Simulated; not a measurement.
**Geometry relaxation of ZrSe2F (part 1 of 2)**

- system: ZrSe2F (slab, 4 atoms in the cell)
- method: DFT PBE+D3(BJ), scalar-relativistic, plane waves, PAW, PAW set soft_1, spin-polarised

The input holds or restrains some coordinates. Forces given for the steps count only the free coordinates. Figures and captions count atoms from 1; the log counts them from 0 in places.

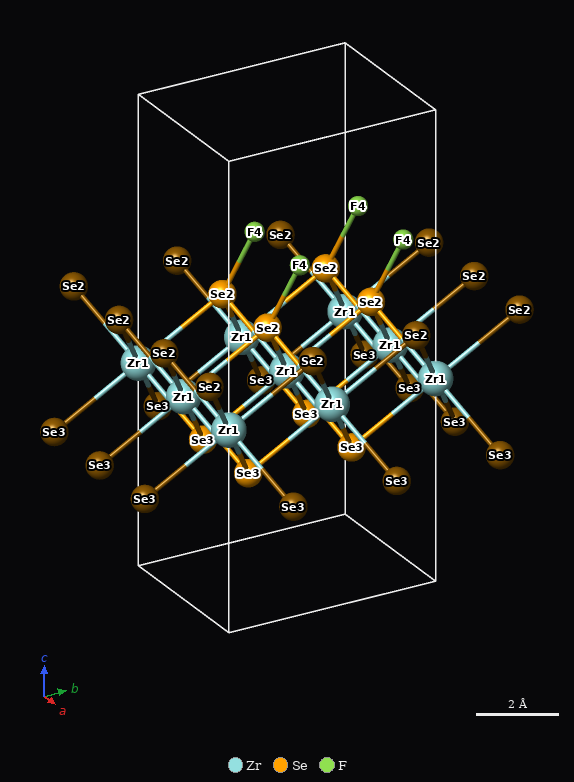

**Figure 1.** The structure as given in the input (ball-and-stick view of the 2 × 2 repeat of the cell, with the vacuum cut short, seen slightly off an axis; neighbours outside the cell are drawn fainter; atoms are numbered from 1 in the order of the input). An atom can appear more than once, as a periodic image. Near neighbours in the periodic cell (some may lie outside the picture): Zr has 6 Se at 2.69 Å; Se has 1 F at 2.06 Å and 3 Zr at 2.69 Å; Se has 3 Zr at 2.69 Å; F has 1 Se at 2.06 Å.

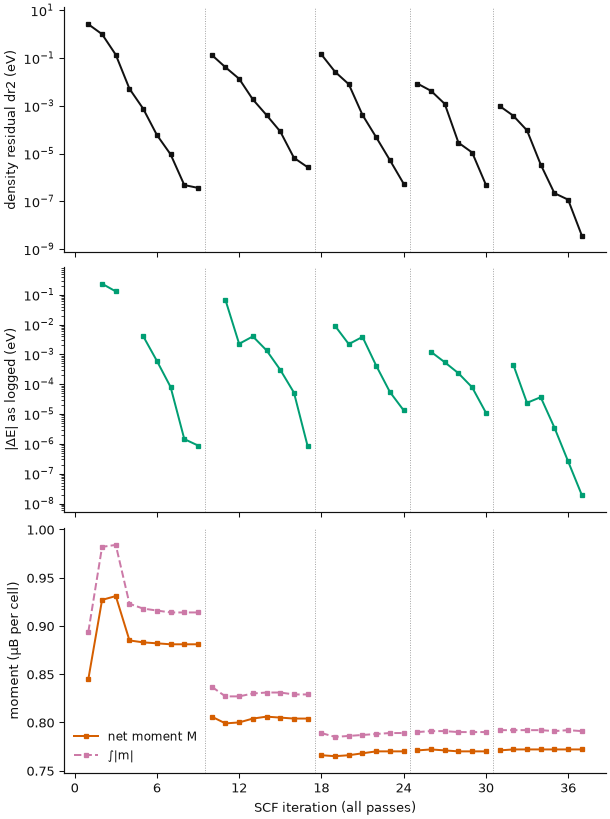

**Figure 2.** Convergence of the self-consistent field: density residual dr2, size of the energy change and magnetic moment against the SCF iteration. The dotted lines part the SCF passes of the relaxation: geometry steps, rejected trials and re-solves on a re-selected basis. The 5 passes take 6 to 9 iterations each, 37 in all. The net moment starts and ends at 0.8 μB per cell.

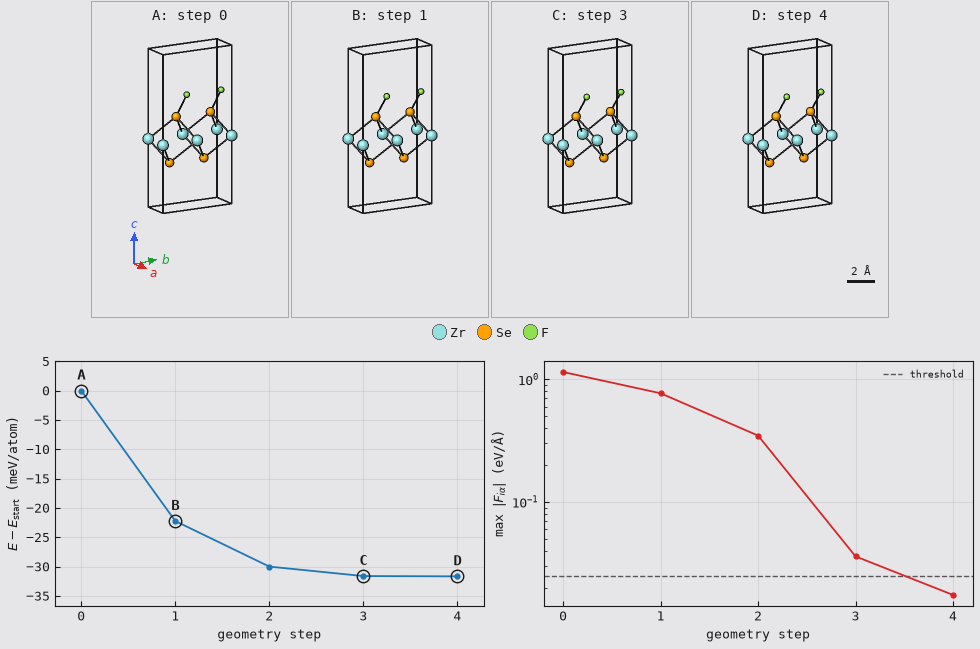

**Figure 3.** Frames of the restrained relaxation (ball-and-stick view of the 1 × 2 repeat of the cell, with the vacuum cut short, seen slightly off an axis) above the curves, on which the letters mark them (the first geometry is step 0 here and step 1 in the log).

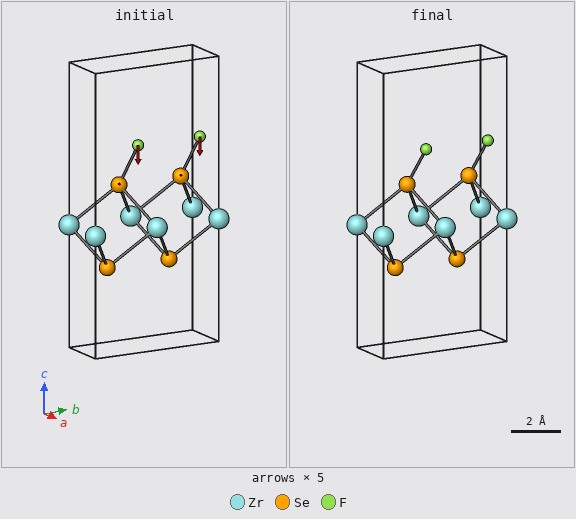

**Figure 4.** Before (left) and after (right) the restrained relaxation, at one scale (ball-and-stick view of the 1 × 2 repeat of the cell, with the vacuum cut short, seen slightly off an axis). The red arrows give the displacements, magnified 5 times. The largest move is that of F4, 0.17 Å. By element the largest moves are F 0.17 Å, Se 0.02 Å. Zr stays in place. The cell stays as it was. Among the contacts that change: Se2–F4 2.060 → 1.900 Å, Zr1–Se2 2.691 → 2.706 Å. Among the angles that change: Zr1–Se2–F4 94.6° → 92.3°. Over 4 geometry steps the energy falls by 31.7 meV per atom. Largest force component: 1.1 eV/Å at the start, 0.017 eV/Å at the end. (Atoms are counted from 1 in the order of the input.)

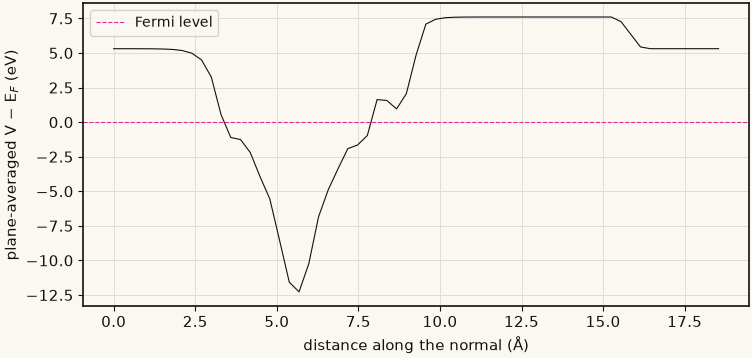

**Figure 5.** Plane average of the electrostatic potential energy of an electron across the cell, from the Fermi level. The vacuum level lies 7.60 eV above the Fermi level on the upper side and 5.31 eV on the lower.

The input that produced these results follows, with the program's output.

The input:
```yaml
crystal:
  lattice:
    - [3.7546338472, 0.0, 0.0]
    - [-1.8773169236, 3.2516082936, 0.0]
    - [0.0, 0.0, 18.6876059391]
  atoms:
    - { symbol: Zr, position: [0.0, 0.0, 0.2993322413] }
    - { symbol: Se, position: [0.3333333333, 0.6666666667, 0.3846188732] }
    - { symbol: Se, position: [0.6666666667, 0.3333333333, 0.2140456093] }
    - { symbol: F, position: [0.6666666667, 0.8333333333, 0.4783800451], spin: 1.0 }
basis:
  ecutwfc: 420
kpoints:
  mp_grid: { grid: [9, 9, 1] }
hamiltonian:
  xc: pbe
  pseudopotentials: { kind: paw, paw: { folder: soft_1 } }
  dispersion: d3bj
scf:
  occupations: { method: gaussian, width: 0.05 }
output:
  forces: true
  eigenvalues: true
  populations: true
magnetization:
  spin_polarized: true
relax:
  adjacent_minimum: "off"
  f_tol: 0.025
  max_steps: 30
  constraints: [{ sites: [0, 2] }, { sites: [3], fix: xy }]
efield:
  axis: 3
  dipole_correction: true
  ramp_width: 0.04
```

Run as:
```bash
dft run input.yaml --threads 2 --pin off --max-ram 6144MiB --backend cpu --events-out ev --progress --plain --runs-dir out
```

The program's output:
```
Engine: dft, aarch64-unknown-linux-gnu
Pseudopotentials: kind: paw
Pseudopotential: Zr, paw, valence charge 12, recommended cutoff 420 eV (normal), [file]
Pseudopotential: Se, paw, valence charge 16, recommended cutoff 420 eV (normal), [file]
Pseudopotential: F, paw, valence charge 7, recommended cutoff 420 eV (normal), [file]
Functional definition: PBE
  parameter kappa = 0.804
  parameter beta = 0.06672455060314922
  exchange = pbe_x(kappa = kappa, mu = beta*pi^2/3)
  correlation = pbe_c(beta = beta)
Crystal: 4 atoms, lattice volume = 228.149 Å³
Basis set: ecut = 420 eV, 4515 PW (Γ), exchange–correlation on 54×54×250 points (8 copies of the dense FFT grid, shifted against one another)
Bands: 32, of which v1, the nominal top of the filled ones, is band 26 counted from 1 (25 counted from 0)
Symmetry: 2 space group operations
k-points: 25 of 81 (time reversal used)
Non-local potential: Zr, projectors of the file, l = 0: 3, l = 1: 2, l = 2: 2, l = 3: 1
Non-local potential: Se, projectors of the file, l = 0: 2, l = 1: 2, l = 2: 3, l = 3: 1
Non-local potential: F, projectors of the file, l = 0: 2, l = 1: 2, l = 2: 1
PAW form: soft (Blöchl's): semilocal exchange-correlation on the pseudo side does not see the compensation charge
PAW one-centre angular grid: Zr, 590 points (default); XC on 64 Gauss nodes
PAW one-centre angular grid: Se, 590 points (default); XC on 64 Gauss nodes
PAW one-centre angular grid: F, 110 points (default); XC on 64 Gauss nodes
Initial density: superposition of atomic densities (neutral atoms: chi_scale 0, normalization atom)
Starting moments: Σ|m| = 1 μB on 1 of 4 sites
Initial wavefunctions: pseudopotential atomic-orbital guess
Functional: x = pbe(κ = 0.804, μ = 0.2195149727645171), c = pbe(β = 0.06672455060314922)
SCF iter   1: F=—  HF=-15932.477477 eV  |F-HF|=—  |Δ(HF+E_count)|=         —  Δρ=3.06e-2 (↑1.11e-2 ↓3.06e-2)  dr2=2.63e0  dr2_m=5.12e-1  M=0.845 μB ∫|m|=0.894 μB  β_m=1.00  ethr=3.10e-3  p=-0.000 e·Å  D=-8.95e-6 V/Å  ΔV_dip=0.00 eV  dr2_dipole=1.67e-1  V_vac-E_F(+/−)=6.75/6.75 eV  ⟨swp⟩=8.3  Hψ=7386  notcnv=0  defer=1
Mixer restart at iter 1: flushing history
efield: sawtooth ramp at fractional position 0.8262 (placed from the atoms, in the widest stretch of the axis that holds none; the zero of the levels goes with the place), width 0.0400; the density the first Hamiltonian is built on has a dipole p = -0.000 e·Å; the dipole correction subtracts the counter field D = -8.95e-6 V/Å, which shifts the + side's vacuum level by +0.00 eV against the − side's; the planar-averaged density in the ramp window peaks in size at 8.1e-6 e/Å³
preconditioner: auto → LDOS  [metal: Δε(μ)=0.034 eV  Ē_g=8.355 eV  σ=0.050 eV  W_gap=0.37  n_scr=42 (ndim 8)  ℏωp=11.3 eV  f_vac=0.605  D(μ)=1.98/eV (n_scr^D=6)]
spin=Collinear: LDOS preconditioning applied to the charge; magnetization (m = ρ↑ − ρ↓) channel mixes plain (no charge-response kernel on spin).
SCF iter   2: F=—  HF=-15932.712393 eV  |F-HF|=—  |Δ(HF+E_count)|=   2.35e-1  Δρ=1.04e-2 (↑9.06e-3 ↓1.04e-2)  dr2=1.01e0  dr2_m=2.99e-3  M=0.927 μB ∫|m|=0.982 μB  β_m=0.38  ethr=3.10e-3  p=-0.047 e·Å  D=-3.71e-2 V/Å  ΔV_dip=0.69 eV  dr2_dipole=1.01e-1  V_vac-E_F(+/−)=7.03/6.33 eV  ⟨swp⟩=2.0  Hψ=2763  notcnv=0  defer=62
density mixer auto → msr1: a metal under ldos (density of states about μ 0.68 of a free-electron gas's, 42 screened modes)
SCF iter   3: F=—  HF=-15932.842838 eV  |F-HF|=—  |Δ(HF+E_count)|=   1.30e-1  Δρ=7.02e-3 (↑7.02e-3 ↓4.95e-3)  dr2=1.39e-1  dr2_m=4.55e-2  M=0.931 μB ∫|m|=0.984 μB  β_m=0.62  ethr=1.98e-3  p=-0.133 e·Å  D=-1.05e-1 V/Å  ΔV_dip=1.97 eV  dr2_dipole=1.64e-2  V_vac-E_F(+/−)=7.78/5.82 eV  ⟨swp⟩=2.0  Hψ=2457  notcnv=0  defer=62
SCF iter   4: F=—  HF=-15932.948077 eV  |F-HF|=—  |Δ(HF+E_count)|=         —  Δρ=1.01e-3 (↑1.01e-3 ↓9.49e-4)  dr2=5.22e-3  dr2_m=8.38e-4  M=0.885 μB ∫|m|=0.923 μB  β_m=0.62  ethr=2.73e-4  p=-0.211 e·Å  D=-1.68e-1 V/Å  ΔV_dip=3.13 eV  dr2_dipole=6.59e-4  V_vac-E_F(+/−)=8.55/5.42 eV  ⟨swp⟩=2.3  Hψ=2759  notcnv=0  defer=61
SCF iter   5: F=—  HF=-15932.952181 eV  |F-HF|=—  |Δ(HF+E_count)|=   4.10e-3  Δρ=4.18e-4 (↑3.56e-4 ↓4.18e-4)  dr2=7.65e-4  dr2_m=1.72e-4  M=0.883 μB ∫|m|=0.918 μB  β_m=0.71  ethr=1.02e-5  p=-0.222 e·Å  D=-1.76e-1 V/Å  ΔV_dip=3.29 eV  dr2_dipole=1.22e-4  V_vac-E_F(+/−)=8.68/5.39 eV  ⟨swp⟩=2.1  Hψ=2293  notcnv=0  defer=60
SCF iter   6: F=—  HF=-15932.952789 eV  |F-HF|=—  |Δ(HF+E_count)|=   6.08e-4  Δρ=1.56e-4 (↑1.56e-4 ↓1.50e-4)  dr2=6.07e-5  dr2_m=3.23e-5  M=0.882 μB ∫|m|=0.916 μB  β_m=0.83  ethr=1.50e-6  p=-0.221 e·Å  D=-1.76e-1 V/Å  ΔV_dip=3.28 eV  dr2_dipole=9.19e-6  V_vac-E_F(+/−)=8.67/5.39 eV  ⟨swp⟩=2.0  Hψ=2120  notcnv=0  defer=60
SCF iter   7: F=—  HF=-15932.952870 eV  |F-HF|=—  |Δ(HF+E_count)|=   8.08e-5  Δρ=4.40e-5 (↑4.40e-5 ↓3.10e-5)  dr2=9.38e-6  dr2_m=2.19e-6  M=0.881 μB ∫|m|=0.914 μB  β_m=0.82  ethr=1.19e-7  p=-0.221 e·Å  D=-1.75e-1 V/Å  ΔV_dip=3.27 eV  dr2_dipole=8.75e-7  V_vac-E_F(+/−)=8.67/5.40 eV  ⟨swp⟩=3.1  Hψ=3321  notcnv=0  defer=60
SCF iter   8: F=—  HF=-15932.952872 eV  |F-HF|=—  |Δ(HF+E_count)|=   1.45e-6  Δρ=1.82e-5 (↑1.82e-5 ↓1.34e-5)  dr2=4.87e-7  dr2_m=4.08e-7  M=0.881 μB ∫|m|=0.914 μB  β_m=0.84  ethr=1.84e-8  p=-0.220 e·Å  D=-1.75e-1 V/Å  ΔV_dip=3.27 eV  dr2_dipole=4.33e-8  V_vac-E_F(+/−)=8.67/5.40 eV  ⟨swp⟩=2.0  Hψ=2201  notcnv=0  defer=60
SCF iter   9: F=-15932.952872 eV  HF=-15932.952872 eV  |F-HF|=1.03e-8  |Δ(HF+E_count)|=   8.82e-7  Δρ=8.32e-6 (↑6.21e-6 ↓8.32e-6)  dr2=3.70e-7  dr2_m=7.17e-8  M=0.881 μB ∫|m|=0.914 μB  ethr=9.55e-10  p=-0.221 e·Å  D=-1.75e-1 V/Å  ΔV_dip=3.27 eV  dr2_dipole=1.12e-8  V_vac-E_F(+/−)=8.67/5.40 eV  ⟨swp⟩=10.4  Hψ=6990  notcnv=0
SCF 1 converged in 9 iterations: F = -15932.952872 eV  dr2 = 3.70e-7
  greatest PAW one-centre occupation: 1.000 electrons in one spin orbital (limit 2), on the Se atom at site 1 (counted from 0), in its partial waves of l = 2
relax step   1: F+E_penalty+E_count = -15932.95287244 eV  Δ(F+E_penalty+E_count) = +0.000e0 eV  max|allowed force component| = 1.149e0 eV/Å  Δτ_max = 0.0000 Å  (9 SCF iters, dr2 threshold 1.56e-5 eV, accepted)
Initial density: handed on by an earlier stage of this run
Starting moments: Σ|m| = 1 μB on 1 of 4 sites; this step starts from the density that it was given
Initial wavefunctions: those handed on with the density
iter 1 solved again at ethr=2.67e-4 eV; its pass at ethr=3.10e-3 eV (dr2=1.36e-1 eV) is discarded
SCF iter   1: F=—  HF=-15932.966153 eV  |F-HF|=—  |Δ(HF+E_count)|=         —  Δρ=1.41e-2 (↑5.07e-3 ↓1.41e-2)  dr2=1.37e-1  dr2_m=1.21e-1  M=0.806 μB ∫|m|=0.837 μB  β_m=1.00  ethr=2.67e-4  p=-0.221 e·Å  D=-1.75e-1 V/Å  ΔV_dip=3.27 eV  dr2_dipole=2.30e-2  V_vac-E_F(+/−)=8.58/5.32 eV  ⟨swp⟩=2.0  Hψ=5584  notcnv=0  defer=56
efield: sawtooth ramp at fractional position 0.8262 (handed on by an earlier solve), width 0.0400; the density the first Hamiltonian is built on has a dipole p = -0.221 e·Å; the dipole correction subtracts the counter field D = -1.75e-1 V/Å, which shifts the + side's vacuum level by +3.27 eV against the − side's; the planar-averaged density in the ramp window peaks in size at 4.7e-6 e/Å³
preconditioner: auto → Resta (q_TF=auto, 2.125 Å⁻¹)  ε∞=3.0  [insulator: Δε(μ)=0.078 eV  Ē_g=7.995 eV  σ=0.050 eV  W_gap=0.51  n_scr=42 (ndim 8)  ℏωp=11.3 eV  f_vac=0.619  D(μ)=1.84/eV (n_scr^D=6)  ε∞_Penn≈3.0  vacuum switching on, ρ_ref=4.6e-3 e/Å³]
spin=Collinear: Resta preconditioning applied to the charge; magnetization (m = ρ↑ − ρ↓) channel mixes plain (no charge-response kernel on spin).
SCF iter   2: F=—  HF=-15933.033796 eV  |F-HF|=—  |Δ(HF+E_count)|=   6.76e-2  Δρ=5.50e-3 (↑4.50e-3 ↓5.50e-3)  dr2=4.17e-2  dr2_m=1.15e-3  M=0.799 μB ∫|m|=0.827 μB  β_m=1.00  ethr=2.67e-4  p=-0.195 e·Å  D=-1.54e-1 V/Å  ΔV_dip=2.88 eV  dr2_dipole=1.82e-4  V_vac-E_F(+/−)=8.29/5.41 eV  ⟨swp⟩=2.1  Hψ=2448  notcnv=0  defer=58  κ⁻¹=1.0e0(r=1)
density mixer auto → broyden: gapped, with many states about μ (density of states about μ 0.78 of a free-electron gas's, 42 screened modes)
SCF iter   3: F=—  HF=-15933.036065 eV  |F-HF|=—  |Δ(HF+E_count)|=   2.27e-3  Δρ=3.09e-3 (↑3.09e-3 ↓2.97e-3)  dr2=1.37e-2  dr2_m=3.48e-5  M=0.800 μB ∫|m|=0.827 μB  β_m=1.00  ethr=8.19e-5  p=-0.191 e·Å  D=-1.52e-1 V/Å  ΔV_dip=2.83 eV  dr2_dipole=1.33e-4  V_vac-E_F(+/−)=8.22/5.39 eV  ⟨swp⟩=1.9  Hψ=2084  notcnv=0  defer=58  κ⁻¹=4.8e-2(r=2)
SCF iter   4: F=—  HF=-15933.040099 eV  |F-HF|=—  |Δ(HF+E_count)|=   4.03e-3  Δρ=1.03e-3 (↑1.03e-3 ↓9.93e-4)  dr2=1.87e-3  dr2_m=1.38e-5  M=0.804 μB ∫|m|=0.830 μB  β_m=1.00  ethr=2.68e-5  p=-0.186 e·Å  D=-1.48e-1 V/Å  ΔV_dip=2.76 eV  dr2_dipole=1.62e-5  V_vac-E_F(+/−)=8.15/5.39 eV  ⟨swp⟩=2.0  Hψ=2164  notcnv=0  defer=58  κ⁻¹=8.9e-3(r=3)
SCF iter   5: F=—  HF=-15933.041465 eV  |F-HF|=—  |Δ(HF+E_count)|=   1.37e-3  Δρ=3.84e-4 (↑3.84e-4 ↓3.84e-4)  dr2=4.13e-4  dr2_m=1.92e-6  M=0.806 μB ∫|m|=0.831 μB  β_m=1.00  ethr=3.67e-6  p=-0.186 e·Å  D=-1.48e-1 V/Å  ΔV_dip=2.76 eV  dr2_dipole=2.51e-6  V_vac-E_F(+/−)=8.15/5.39 eV  ⟨swp⟩=2.0  Hψ=2181  notcnv=0  defer=58  κ⁻¹=1.1e-3(r=4)
SCF iter   6: F=—  HF=-15933.041770 eV  |F-HF|=—  |Δ(HF+E_count)|=   3.05e-4  Δρ=1.39e-4 (↑1.39e-4 ↓1.33e-4)  dr2=8.52e-5  dr2_m=2.82e-7  M=0.805 μB ∫|m|=0.831 μB  β_m=1.00  ethr=8.09e-7  p=-0.187 e·Å  D=-1.48e-1 V/Å  ΔV_dip=2.77 eV  dr2_dipole=3.18e-8  V_vac-E_F(+/−)=8.15/5.39 eV  ⟨swp⟩=2.0  Hψ=1837  notcnv=0  defer=58  κ⁻¹=8.1e-5(r=5)
SCF iter   7: F=—  HF=-15933.041822 eV  |F-HF|=—  |Δ(HF+E_count)|=   5.23e-5  Δρ=3.77e-5 (↑3.39e-5 ↓3.77e-5)  dr2=6.70e-6  dr2_m=9.03e-8  M=0.804 μB ∫|m|=0.829 μB  β_m=1.00  ethr=1.67e-7  p=-0.187 e·Å  D=-1.48e-1 V/Å  ΔV_dip=2.77 eV  dr2_dipole=2.35e-8  V_vac-E_F(+/−)=8.15/5.39 eV  ⟨swp⟩=2.0  Hψ=2196  notcnv=0  defer=58  κ⁻¹=1.2e-5(r=6)
SCF iter   8: F=-15933.041822 eV  HF=-15933.041823 eV  |F-HF|=9.88e-7  |Δ(HF+E_count)|=   8.32e-7  Δρ=2.52e-5 (↑2.07e-5 ↓2.52e-5)  dr2=2.71e-6  dr2_m=5.81e-8  M=0.804 μB ∫|m|=0.829 μB  ethr=1.31e-8  p=-0.187 e·Å  D=-1.48e-1 V/Å  ΔV_dip=2.77 eV  dr2_dipole=3.92e-7  V_vac-E_F(+/−)=8.15/5.39 eV  ⟨swp⟩=9.8  Hψ=6652  notcnv=0
SCF 2 converged in 8 iterations: F = -15933.041822 eV  dr2 = 2.71e-6
relax step   2: F+E_penalty+E_count = -15933.04182216 eV  Δ(F+E_penalty+E_count) = -8.895e-2 eV  max|allowed force component| = 7.704e-1 eV/Å  Δτ_max = 0.1336 Å  (8 SCF iters, dr2 threshold 8.25e-5 eV, accepted)
```

Cost: the PBE+D3(BJ) relaxation behind this (4 atoms in its input) took 3.1 min of wall time on 2 threads of Arm Neoverse N1, with a peak memory of 0.65 GiB. The host was shared, so the time is rough. The program was a development build.
